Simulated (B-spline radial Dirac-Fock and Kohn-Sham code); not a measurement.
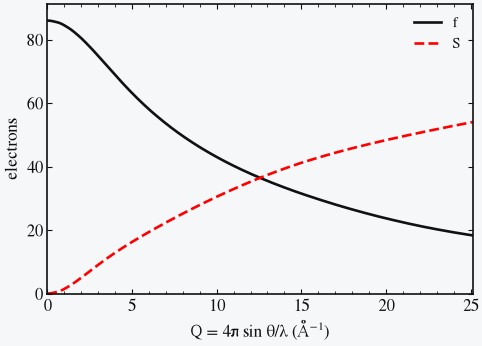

The X-ray form factor f and the incoherent scattering function S against Q. System: Pu⁸⁺ ([Xe] 4f14 5d10 5f3 6s2 6p3). The calculation used the spherical Dirac–Fock density (average of configuration), S by Waller and Hartree (a B-spline radial atomic code).

Question: What is f at Q = 12.6 Å⁻¹?

Answer: 36.4 electrons.

Question: How many electrons does the species have?

Answer: 86, the value of f at zero angle.

Question: Where has f fallen to half its forward value?

Answer: Near Q = 10.0 Å⁻¹.

Question: Where do f and S cross?

Answer: Between Q = 11.3 Å⁻¹ and Q = 12.6 Å⁻¹.
